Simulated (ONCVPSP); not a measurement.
Br: pseudopotential generation

Bromine (Br, Z = 35), core [Ar] 3d10, reference valence 4s2 4p5, valence charge 7. Level asked for: ONCV potential, PBE, scalar-relativistic, made with ONCVPSP 4.0.1.

### Input
```
# ATOM AND REFERENCE CONFIGURATION
# atsym  z   nc   nv     iexc    psfile
  Br 35.00    6    2        4      upf
#
#   n    l    f
    1    0    2.00
    2    0    2.00
    2    1    6.00
    3    0    2.00
    3    1    6.00
    3    2   10.00
    4    0    2.00
    4    1    5.00
#
# PSEUDOPOTENTIAL AND OPTIMIZATION
# lmax
    2
#
#   l,   rc,      ep,       ncon, nbas, qcut
    0    1.15    0.00    4    9    5.20
    1    1.65    0.00    4    7    5.70
    2    1.65    0.38    3    7    6.20
#
# LOCAL POTENTIAL
# lloc, lpopt,  rc(5),   dvloc0
    0    5    1.15    0.00
#
# VANDERBILT-KLEINMAN-BYLANDER PROJECTORs
# l, nproj, debl
    0    0    0.50
    1    2    2.70
    2    2    3.60
#
# MODEL CORE CHARGE
# icmod, fcfact, rcfact
    0    0.00    0.00
#
# LOG DERIVATIVE ANALYSIS
# epsh1, epsh2, depsh
   -2.00    5.00    0.02
#
# OUTPUT GRID
# rlmax, drl
    6.00    0.01
#
# TEST CONFIGURATIONS
# ncnf
    4
# nvcnf
#   n    l    f
    2
    4    0    2.00
    4    1    4.00
#
    2
    4    0    2.00
    4    1    3.00
#
    2
    4    0    2.00
    4    1    2.00
#
    2
    4    0    2.00
    4    1    1.00
#
```

Launched with:
```bash
oncvpsp.x < Br.dat > Br.out
```

### The program's output (extracts)
```
ONCVPSP  (Optimized Norm-Conservinng Vanderbilt PSeudopotential)
scalar-relativistic version 4.0.1

#   n    l    f        energy (Ha)
    1    0    2.00    -4.8943222E+02
    2    0    2.00    -6.3690277E+01
    2    1    6.00    -5.6173473E+01
    3    0    2.00    -8.7490983E+00
    3    1    6.00    -6.3757134E+00
    3    2   10.00    -2.4518416E+00
    4    0    2.00    -7.3992800E-01
    4    1    5.00    -2.8883916E-01

Reference configufation results
  iterations    24
  all-electron total energy (Ha)   -2.60641272D+03

Begin loop to  construct optimized pseudo wave functions
and semi-local pseudopoentials for all angular momenta

Calculating optimized projector #   1

 for l=   0

    Fraction of norm inside rc  0.178994
    Optimizing pswf for qcut=   5.19 a_B^-1,  ecut=  13.45 Ha

optimize: ERROR ps0norm > uunorm, code will stop
```

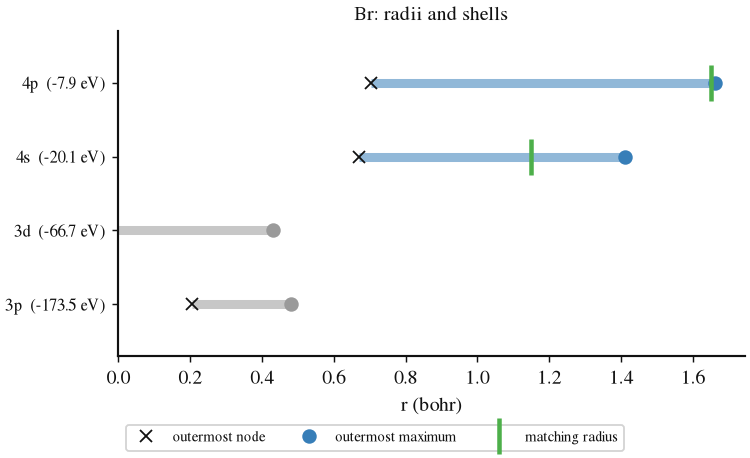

Figure 1. Outer shells of the all-electron reference atom: each bar runs from the outermost node (or the nucleus) to the outermost maximum of u(r); the tick is the radius chosen for the pseudo-wave. Shells without a tick have no pseudo-wave of their own. Levels, nodes and maxima are from ld1.x, scalar-relativistic.

- Radii against the shells: 4s: 1.15 bohr, between node and maximum; 4p: 1.65 bohr, between node and maximum.

### Outcome

| quantity | value |
| --- | --- |
| outcome | ended with an error |
| hardware | 1 CPU thread, shared host |

### What went wrong

The generator stopped with the message “optimize: ERROR ps0norm > uunorm, code will stop”. In words: the continuity conditions at rc already need more norm inside rc than the all-electron wave has, so norm conservation cannot be met. It was at work on the s channel when it stopped.

Run time: the ONCVPSP run behind this lasted 0.29 s of wall time on one thread (processor not recorded).
